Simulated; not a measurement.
# 1T-VSe2 bilayer (AB) in a perpendicular field, part 2 of 4

Wanted: the out-of-plane response of the 1T-VSe2 bilayer (AB). A positive field points along +c.

Plane-wave DFT, PBE-D3(BJ), built-in PAW.

So far. Step 2 (Relaxing the slab): The lattice constant a goes from 3.330 to 3.275 Å.

## (3) Atoms held, field 0

A sawtooth potential applies the field, turning back in the middle of the vacuum. With the dipole correction the typed value is the field outside the slab. The induced dipole is small, so the SCF threshold is tight.

The cell differs from the one that the last finished run ended in (c 51.184 → 27.375 Å).

File input.yaml:

```yaml
crystal:
  lattice:
    - [3.2752768122, 0.0, 0.0]
    - [-1.6376384061, 2.8364729238, 0.0]
    - [0.0, 0.0, 27.3748047951]
  atoms:
    - { symbol: Se, position: [0.6666666667, 0.3333333333, 0.3287694677], spin: -0.01 }
    - { symbol: V, position: [0.0, 0.0, 0.3871135875], spin: 0.18 }
    - { symbol: Se, position: [0.3333333333, 0.6666666667, 0.4448471551], spin: -0.01 }
    - { symbol: Se, position: [0.0, 0.0, 0.5551528449], spin: -0.01 }
    - { symbol: V, position: [0.3333333333, 0.6666666667, 0.6128864125], spin: 0.18 }
    - { symbol: Se, position: [0.6666666667, 0.3333333333, 0.6712305323], spin: -0.01 }
magnetization:
  spin_polarized: true
kpoints:
  mp_grid: { grid: [18, 18, 1] }
  band_path:
    path: [[0, 0, 0], [0.5, 0, 0], [0.33333333, 0.33333333, 0], [0, 0, 0]]
    npoints: 16
hamiltonian:
  xc: pbe
  dispersion: d3bj
scf:
  occupations: { method: fermi_dirac, width: 0.05 }
  convergence: { dr2_threshold: 1.0e-10 }
efield:
  axis: 3
  dipole_correction: true
  ramp_position: 0.97
  ramp_width: 0.06
  amplitude: 0
output:
  dos: { projected: true, e_range: [-6, 5] }
  bader: true
  write_potential: true
  write_density: true
  volumetric_format: npy
  elf: true
```

The run is started by

```console
> dft run input.yaml --threads 4 --pin off --max-ram 12288MiB --backend cpu --events-out ev --progress --plain --runs-dir out
```

Numbers of over 12 decimals in the logs are rounded to 6 here.

Output:

```text
[...]
Crystal: 6 atoms, lattice volume = 254.318 Å³
Basis set: ecut = 420 eV, 5035 PW (Γ)
Bands: 55, of which v1, the nominal top of the filled ones, is band 45 counted from 1 (44 counted from 0)
Symmetry: 6 space group operations
k-points: 37 of 324 (time reversal used)
[...]
Starting moments: Σ|m| = 0.4 μB on 6 of 6 sites
[...]
SCF iter   1: F=—  HF=-27705.825072 eV  |F-HF|=—  |Δ(HF+E_count)|=         —  Δρ=1.38e-2 (↑1.38e-2 ↓1.14e-2)  dr2=3.01e0  dr2_m=1.52e-2  M=0.127 μB ∫|m|=0.171 μB  β_m=0.50  ethr=3.10e-3  p=0.000 e·Å  D=2.94e-13 V/Å  ΔV_dip=-0.00 eV  dr2_dipole=2.15e-7  V_vac-E_F(+/−)=5.63/5.63 eV  ⟨swp⟩=9.1  Hψ=16642  notcnv=0  defer=4
[...]
efield: sawtooth ramp at fractional position 0.9700 (set: `efield.ramp_position`, or a place that a band, a saddle search or an elastic batch's reference lends), width 0.0600; the density the first Hamiltonian is built on has a dipole p = 0.000 e·Å; the dipole correction subtracts the counter field D = 2.94e-13 V/Å, which shifts the + side's vacuum level by -0.00 eV against the − side's; the planar-averaged density in the ramp window peaks in size at 3.9e-6 e/Å³
[...]
SCF iter   2: F=—  HF=-27706.334078 eV  |F-HF|=—  |Δ(HF+E_count)|=   5.09e-1  Δρ=8.17e-3 (↑8.17e-3 ↓6.72e-3)  dr2=7.13e-1  dr2_m=6.34e-3  M=0.101 μB ∫|m|=0.135 μB  β_m=0.43  ethr=3.10e-3  p=0.000 e·Å  D=9.25e-6 V/Å  ΔV_dip=-0.00 eV  dr2_dipole=8.19e-9  V_vac-E_F(+/−)=5.17/5.17 eV  ⟨swp⟩=2.0  Hψ=6036  notcnv=0  defer=74
density mixer auto → msr1: a metal under ldos (density of states about μ 1.13 of a free-electron gas's, 48 screened modes)
SCF iter   3: F=—  HF=-27707.408003 eV  |F-HF|=—  |Δ(HF+E_count)|=    1.07e0  Δρ=3.21e-3 (↑3.21e-3 ↓2.87e-3)  dr2=7.62e-2  dr2_m=2.98e-4  M=0.095 μB ∫|m|=0.120 μB  β_m=0.58  ethr=7.93e-4  p=-0.000 e·Å  D=-2.01e-6 V/Å  ΔV_dip=0.00 eV  dr2_dipole=1.23e-8  V_vac-E_F(+/−)=4.86/4.86 eV  ⟨swp⟩=2.0  Hψ=5729  notcnv=0  defer=74
[...]
SCF iter  32: F=-27707.588334 eV  HF=-27707.588334 eV  |F-HF|=4.73e-11  |Δ(HF+E_count)|=  2.91e-11  Δρ=1.19e-7 (↑1.04e-7 ↓1.19e-7)  dr2=6.37e-11  dr2_m=1.69e-11  M=0.000 μB ∫|m|=1.136 μB  ethr=1.00e-12  p=-0.000 e·Å  D=-4.77e-8 V/Å  ΔV_dip=0.00 eV  dr2_dipole=4.16e-12  V_vac-E_F(+/−)=4.97/4.97 eV  ⟨swp⟩=11.6  Hψ=13730  notcnv=0
SCF 1 converged in 32 iterations: F = -27707.588334 eV  dr2 = 6.37e-11
[...]
at 4 of the mixer's solves, the last at iteration 16, it left a direction of its history that read negative out of its fit and stepped the other way along it
[...]
NSCF: frozen V_eff on 49 k-points
efield: sawtooth ramp at fractional position 0.9700 (kept from the solve that this one continues, or follows in the run), width 0.0600; the density the first Hamiltonian is built on has a dipole p = -0.000 e·Å; the dipole correction subtracts the counter field D = -4.77e-8 V/Å, which shifts the + side's vacuum level by +0.00 eV against the − side's; the planar-averaged density in the ramp window peaks in size at 3.2e-6 e/Å³
SCF converged after 32 iterations
Magnetization: 0.0000 μB (45.0000 up, 45.0000 down)
Absolute magnetization: 1.1310 μB (∫|ρ↑−ρ↓|, with the PAW one-centre terms)
[...]
Per-site moments (μB) at R_I (Å): [(-0.024339, 1.021030), (0.408980, 1.016594), (-0.020331, 1.016594), (0.020330, 1.016594), (-0.408969, 1.016594), (0.024338, 1.021030)]
Free energy (F): -27707.588334 eV
[...]
Internal energy: -27707.560473 eV  (E = F + TS)
E sigma→0 (E₀):  -27707.574404 eV
Entropy (-TS):   -0.027861 eV (-4.643 meV/atom)
Fermi energy:    2.468575 eV
Dipole field:    D = 0.000002 V/Å  (p = 0.000003 e·Å, saw-weighted, corrected)
Work function:   Φ+ = 4.9696 eV   Φ− = 4.9697 eV
Levels:          The Fermi level and band energies are counted from a zero that moves with the ramp; work functions are not
[...]
--- Band table (eV; the first three rows and the last of 74) ---
  k-point 0 ↑: bands = [... 41 lower, 2.2125, 2.2452, 2.6581, 2.6581, 2.8910, 3.4676, 3.4676, 3.5729, ... 6 higher]
  k-point 1 ↑: bands = [... 41 lower, 2.1235, 2.2298, 2.4230, 2.5196, 2.7770, 3.4705, 3.5461, 3.5463, ... 6 higher]
  k-point 2 ↑: bands = [... 41 lower, 1.7273, 1.9165, 2.2121, 2.2414, 2.6701, 3.3404, 3.6426, 3.6503, ... 6 higher]
  k-point 36 ↓: bands = [... 41 lower, -0.2699, -0.2466, -0.1950, 3.0979, 3.1436, 3.1758, 3.5467, 3.5639, ... 6 higher]
--- Bader charges: 6 sites ---
  site symbol  charge [e]  shift [e]    m [muB]
     0     Se     -0.6249     0.0008    -0.0139
     1      V      1.2536     0.0016     0.4501
     2     Se     -0.6288     0.0008    -0.0088
     3     Se     -0.6288     0.0008     0.0088
     4      V      1.2536     0.0016    -0.4501
     5     Se     -0.6249     0.0008     0.0138
  estimated error of the sums over rays = 6.8e-4 e
```

Run time: 1.7 min. Hardware: 4 threads of Intel Xeon Platinum 8375C at 2.90GHz (Ice Lake), shared host; peak memory 1.4 GiB; 6.6 min of CPU time.

Reading the cycles: dr2 is the Hartree energy of the density residual (eV), the measure of convergence; HF is the Harris–Foulkes estimate of the energy, which meets the free energy F at convergence.

This step gave:

- energy at zero smearing: -27707.5744 eV
- site moments: -0.02434, 0.4090, -0.02033, 0.02033, -0.4090, 0.02434 μB
- work function, upper face: 4.970 eV
- dipole along the normal: 3.35e-6 e·Å

Running mean over a fixed 2.7 Å (it still follows the layers) of the planar mean; the ramp of the sawtooth is left out. Table of electron's electrostatic potential energy less the Fermi level by z:

```
z (Å)  electron's electrostatic potential energy less the Fermi level (eV)
    4                                                                 4.97
    6                                                                 4.92
    8                                                                0.472
   10                                                                -6.65
   12                                                                -4.57
   14                                                               -0.365
   16                                                                -6.54
   18                                                                -5.29
   20                                                                 2.78
   22                                                                 4.96
   24                                                                 4.97
```

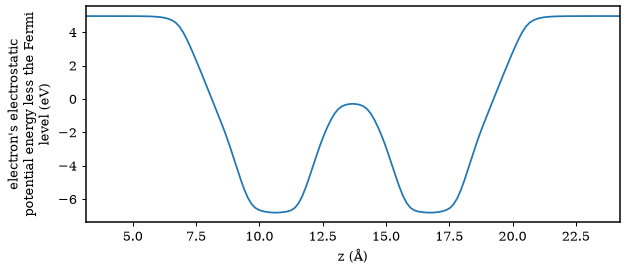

Electron's electrostatic potential energy less the Fermi level, plotted against z.

The density of states has structure finer than the step of the table below, so its rows give means over 0.5 eV, whole bins alone (the curve runs from -6 to 1.99 eV). Peaks (eV: height): total -2.75: 11.3, -2.22: 10.9, -0.24: 9.74, 0.73: 13.4, 0.95: 11.3, 1.14: 28.4, 1.55: 14.1; up = down -2.75: 5.67, -2.22: 5.47, -0.24: 4.87, 0.73: 6.68, 0.95: 5.65, 1.14: 14.2, 1.55: 7.03.

The density of states by energy, zero at the Fermi level; means over each step; values in states/eV a cell:

```
energy (eV)  total  up = down
       -5.5   2.30       1.15
       -5.0   5.98       2.99
       -4.5   3.85       1.92
       -4.0   3.12       1.56
       -3.5   4.86       2.43
       -3.0   5.10       2.55
       -2.5   8.19       4.10
       -2.0   6.39       3.19
       -1.5   3.26       1.63
       -1.0   2.76       1.38
       -0.5   3.23       1.61
        0.0   4.06       2.03
        0.5   3.80       1.90
        1.0   10.1       5.03
        1.5   4.16       2.08
```

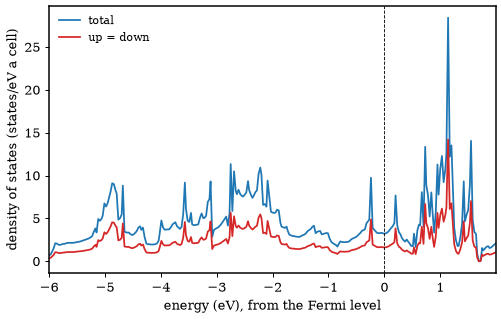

Density of states, plotted against energy.

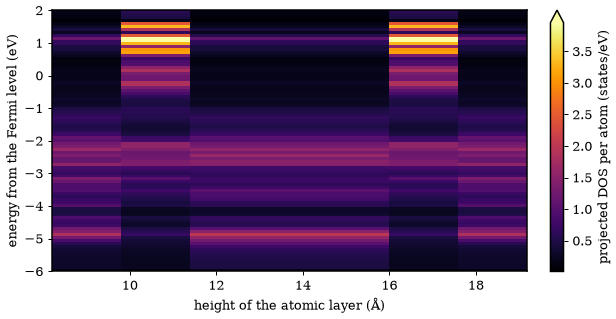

Projected DOS per atom over height of the atomic layer and energy from the Fermi level. Layers: Se V Se Se V Se from below.

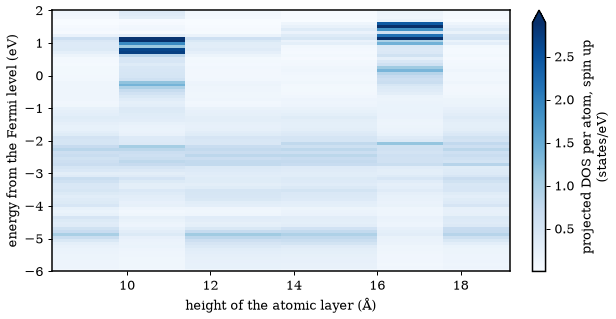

Projected DOS per atom, spin up over height of the atomic layer and energy from the Fermi level. Layers: Se V Se Se V Se from below.

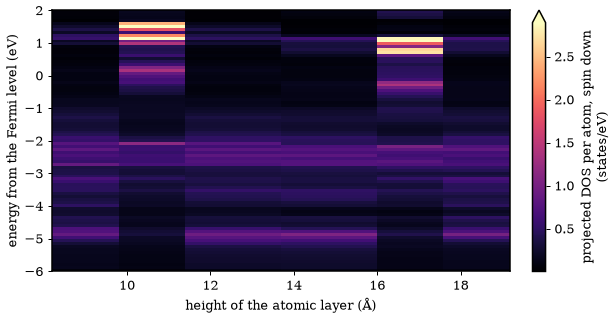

Projected DOS per atom, spin down over height of the atomic layer and energy from the Fermi level. Layers: Se V Se Se V Se from below.

Deep bands are left out, so band numbers here count from the lowest band kept and differ from the log's. Electronic bands along the path, in eV, zero at the Fermi level; # counts the bands kept:

```
point  up #11  up #12  up #13  up #14  down #11  down #12  down #13  down #14
    Γ   -0.22    0.19    0.19    0.42     -0.22      0.19      0.19      0.42
    M   -1.02   -0.96   -0.79   -0.63     -1.02     -0.96     -0.79     -0.63
    K   -2.72   -2.66    0.63    0.68     -2.72     -2.66      0.63      0.68
    Γ   -0.22    0.19    0.19    0.42     -0.22      0.19      0.19      0.42
```

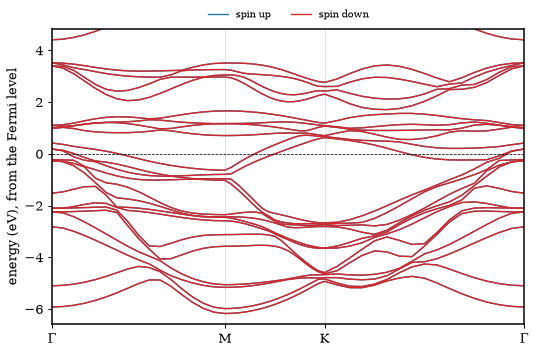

Electronic bands along the path; the two colours are the two spins.

Site moment by atom:

```
atom  site moment (μB)
 Se1            -0.024
  V2             0.409
 Se3            -0.020
 Se4             0.020
  V5            -0.409
 Se6             0.024
```

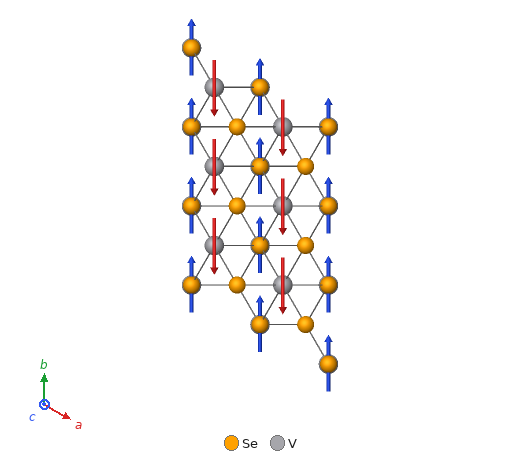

Site moment as arrows, the longest 0.409 μB. Up and down stand for the sign. Arrows give size and sign along the axis of quantisation, drawn up and down the page. The two directions have two colours. Bonds to atoms that aren't drawn are left out. 2×3×1 cells are drawn. Some periodic images of atoms are drawn too.

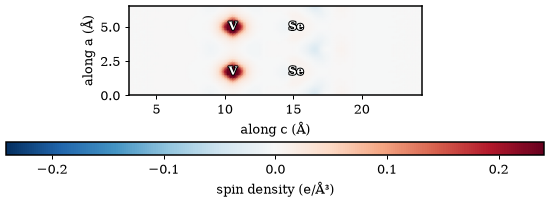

Spin density in the ca plane at fractional y = 0.000, with atoms of V and Se within 0.2 Å of it. The map starts off the cell's origin, so that atoms lie inside it. The far vacuum is left out of the map.

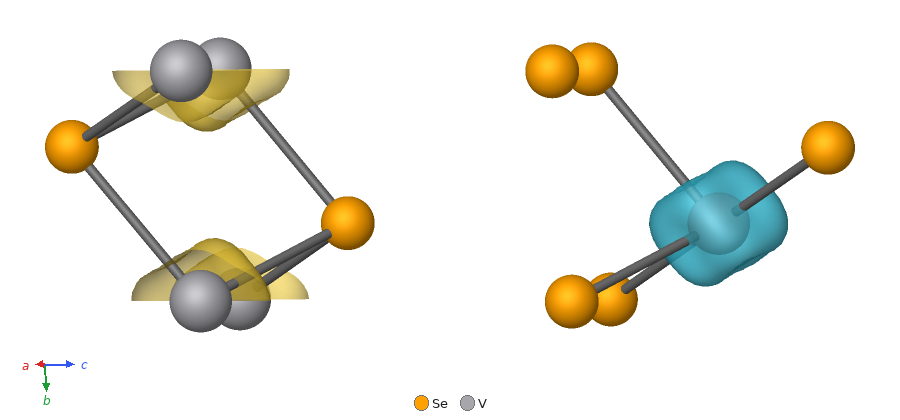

Surfaces of spin density = ±0.076 e/Å³, which hold about 50 % of the integral of its size. The two colours are the two signs. Bonds to atoms that aren't drawn are left out.

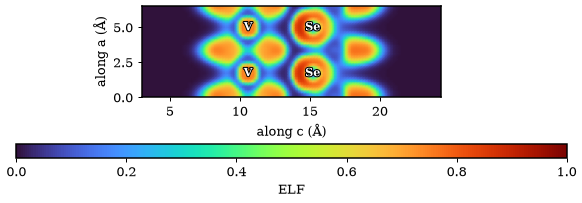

ELF in the ca plane at fractional y = 0.000, with atoms of V and Se within 0.2 Å of it. It is the smooth field of the valence electrons, not physical close to the nuclei. The map starts off the cell's origin, so that atoms lie inside it. The far vacuum is left out of the map.

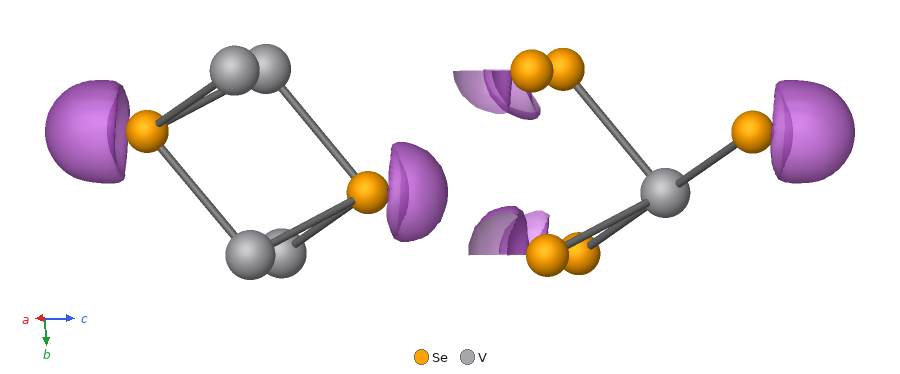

Surface of ELF = 0.81. Bonds to atoms that aren't drawn are left out.

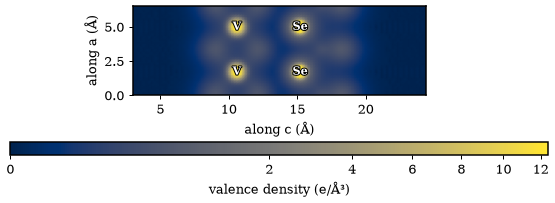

Valence density in the ca plane at fractional y = 0.000, with atoms of V and Se within 0.2 Å of it. It is the smooth field of the valence electrons, not physical close to the nuclei. The map starts off the cell's origin, so that atoms lie inside it. The colour scale is stretched toward low values. The far vacuum is left out of the map.

The work function of the upper face is 4.97 eV.

## (4) Single point, field 0.1 V/Å

Edit input.yaml of step 3 so:

```diff
@@ -30,6 +30,4 @@
   ramp_width: 0.06
-  amplitude: 0
+  amplitude: 0.1
 output:
-  dos: { projected: true, e_range: [-6, 5] }
-  bader: true
   write_potential: true
@@ -37,2 +35 @@
   volumetric_format: npy
-  elf: true
```

Output:

```text
[...]
Crystal: 6 atoms, lattice volume = 254.318 Å³
Basis set: ecut = 420 eV, 5035 PW (Γ)
Bands: 55, of which v1, the nominal top of the filled ones, is band 45 counted from 1 (44 counted from 0)
Symmetry: 6 space group operations
k-points: 37 of 324 (time reversal used)
[...]
Starting moments: Σ|m| = 0.4 μB on 6 of 6 sites
[...]
k-point 1 ↑: bands = [... 41 lower, 2.1227, 2.2292, 2.4249, 2.5216, 2.7792, 3.4671, 3.5449, 3.5491, ... 6 higher]
  k-point 2 ↑: bands = [... 41 lower, 1.7300, 1.9152, 2.2112, 2.2436, 2.6724, 3.3376, 3.6454, 3.6476, ... 6 higher]
  k-point 36 ↓: bands = [... 41 lower, -0.2807, -0.2466, -0.1957, 3.0987, 3.1455, 3.1757, 3.5424, 3.5609, ... 6 higher]
[key lines of the parts left out:]
SCF converged after 31 iterations
Magnetization: -0.0026 μB (44.9987 up, 45.0013 down)
Free energy (F): -27707.591327 eV
Fermi energy:    2.468181 eV
Dipole field:    D = 0.042585 V/Å  (p = 0.059851 e·Å, saw-weighted, corrected)
```

Wall time 84 s (4 threads); peak memory 1.4 GiB; 5.4 min of CPU time.

The dipole is 0.0599 e·Å.

## (5) Atoms held, field -0.1 V/Å

Edit input.yaml of step 4 so:

```diff
@@ -30,3 +30,3 @@
   ramp_width: 0.06
-  amplitude: 0.1
+  amplitude: -0.1
 output:
```

Output:

```text
[...]
Crystal: 6 atoms, lattice volume = 254.318 Å³
Basis set: ecut = 420 eV, 5035 PW (Γ)
Bands: 55, of which v1, the nominal top of the filled ones, is band 45 counted from 1 (44 counted from 0)
Symmetry: 6 space group operations
k-points: 37 of 324 (time reversal used)
[...]
Starting moments: Σ|m| = 0.4 μB on 6 of 6 sites
[...]
k-point 1 ↑: bands = [... 41 lower, 2.1236, 2.2297, 2.4203, 2.5169, 2.7741, 3.4729, 3.5429, 3.5463, ... 6 higher]
  k-point 2 ↑: bands = [... 41 lower, 1.7239, 1.9171, 2.2124, 2.2383, 2.6671, 3.3423, 3.6391, 3.6522, ... 6 higher]
  k-point 36 ↓: bands = [... 41 lower, -0.2594, -0.2474, -0.1949, 3.0964, 3.1411, 3.1751, 3.5501, 3.5662, ... 6 higher]
[key lines of the parts left out:]
SCF converged after 30 iterations
Magnetization: 0.0026 μB (45.0013 up, 44.9987 down)
Free energy (F): -27707.591327 eV
Fermi energy:    2.468180 eV
Dipole field:    D = -0.042579 V/Å  (p = -0.059843 e·Å, saw-weighted, corrected)
```

It took 84 s on 4 threads; peak memory 1.4 GiB; 5.4 min of CPU time.

The dipole is -0.0598 e·Å.

## (6) Single point, field 0.5 V/Å

Edit input.yaml of step 5 so:

```diff
@@ -30,3 +30,3 @@
   ramp_width: 0.06
-  amplitude: -0.1
+  amplitude: 0.5
 output:
```

Output:

```text
[...]
Crystal: 6 atoms, lattice volume = 254.318 Å³
Basis set: ecut = 420 eV, 5035 PW (Γ)
Bands: 55, of which v1, the nominal top of the filled ones, is band 45 counted from 1 (44 counted from 0)
Symmetry: 6 space group operations
k-points: 37 of 324 (time reversal used)
[...]
Starting moments: Σ|m| = 0.4 μB on 6 of 6 sites
[...]
k-point 1 ↑: bands = [... 41 lower, 2.1125, 2.2194, 2.4246, 2.5211, 2.7797, 3.4444, 3.5300, 3.5533, ... 6 higher]
  k-point 2 ↑: bands = [... 41 lower, 1.7328, 1.9029, 2.2003, 2.2443, 2.6732, 3.3177, 3.6287, 3.6487, ... 6 higher]
  k-point 36 ↓: bands = [... 41 lower, -0.2890, -0.2542, -0.2066, 3.0943, 3.1456, 3.1683, 3.5169, 3.5402, ... 6 higher]
[key lines of the parts left out:]
SCF converged after 18 iterations
Magnetization: -0.0135 μB (44.9932 up, 45.0068 down)
Free energy (F): -27707.663173 eV
Fermi energy:    2.458466 eV
Dipole field:    D = 0.213081 V/Å  (p = 0.299475 e·Å, saw-weighted, corrected)
```

Wall time 62 s (4 threads); peak memory 1.4 GiB; 4 min of CPU time.

The dipole is 0.299 e·Å.

## (7) Single point, field -0.3 V/Å

Edit input.yaml of step 6 so:

```diff
@@ -30,4 +30,6 @@
   ramp_width: 0.06
-  amplitude: 0.5
+  amplitude: -0.3
 output:
+  dos: { projected: true, e_range: [-6, 5] }
+  bader: true
   write_potential: true
@@ -35 +37,2 @@
   volumetric_format: npy
+  elf: true
```

Output:

```text
[...]
Crystal: 6 atoms, lattice volume = 254.318 Å³
Basis set: ecut = 420 eV, 5035 PW (Γ)
Bands: 55, of which v1, the nominal top of the filled ones, is band 45 counted from 1 (44 counted from 0)
Symmetry: 6 space group operations
k-points: 37 of 324 (time reversal used)
[...]
Starting moments: Σ|m| = 0.4 μB on 6 of 6 sites
[...]
--- Bader charges: 6 sites ---
  site symbol  charge [e]  shift [e]    m [muB]
     0     Se     -0.6105     0.0008    -0.0140
     1      V      1.2543     0.0016     0.4547
     2     Se     -0.6286     0.0008    -0.0097
     3     Se     -0.6290     0.0008     0.0078
     4      V      1.2530     0.0016    -0.4444
     5     Se     -0.6392     0.0008     0.0136
  estimated error of the sums over rays = 6.8e-4 e
[key lines of the parts left out:]
SCF converged after 28 iterations
Magnetization: 0.0079 μB (45.0040 up, 44.9960 down)
Free energy (F): -27707.615269 eV
Fermi energy:    2.464981 eV
Dipole field:    D = -0.127785 V/Å  (p = -0.179596 e·Å, saw-weighted, corrected)
```

Run time: 85 s. Hardware: 4 threads; peak memory 1.4 GiB.

The dipole is -0.180 e·Å.

(Part 2 of 4 ends here.)

[Logs are printed without paths, hosts, clocks, repeated set-up lines and the standing remarks that a program may print on its own settings, such as how far it seeks lower states.]

[Hosts, paths, dates, database ids (printed as entryN), source tags and the programs' standing remarks are cut or masked in the printed files.]

[Maps of the electrostatic potential energy from the program leave out the sawtooth potential of an applied field or a dipole correction, so their vacuum need not be flat; planar profiles and work functions include it.]
